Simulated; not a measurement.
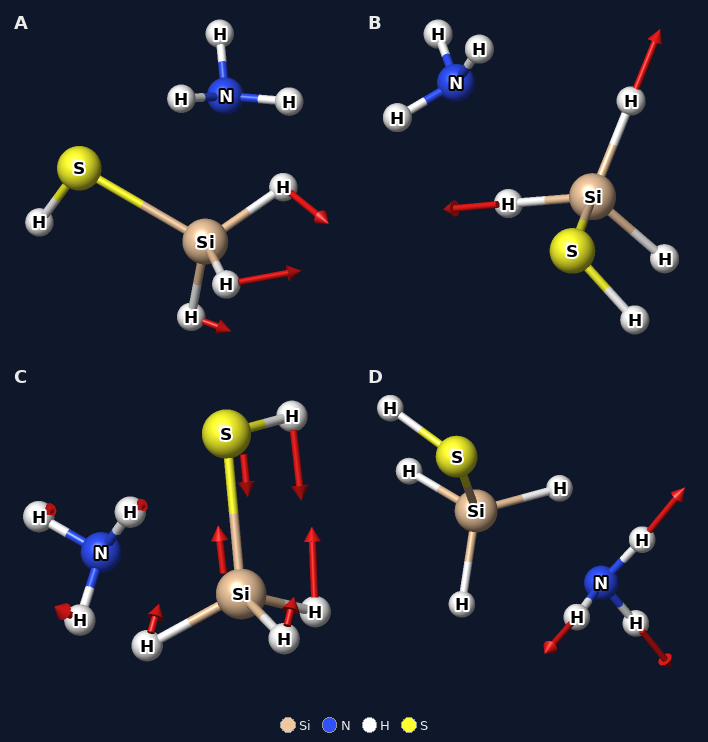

4 normal modes of one molecule or complex, as arrows. Harmonic vibrations computed with RKS PBE0-D4/def2-TZVP at a stationary point of the same level.

Match the panels to the wavenumbers 520 cm⁻¹, 933 cm⁻¹, 2234 cm⁻¹, 3500 cm⁻¹.

Answer. A: 933 cm⁻¹, H–Si–H bending
B: 2234 cm⁻¹, in-phase stretching of 2 Si–H bonds
C: 520 cm⁻¹, S–Si stretching
D: 3500 cm⁻¹, in-phase stretching of 3 N–H bonds

Cost: the PBE0-D4/def2-TZVP vibrational analysis behind this (10 atoms in its input) took 59 s (wall time) on 4 threads of Arm Neoverse V1. The host was shared with other jobs. The program was a development build.
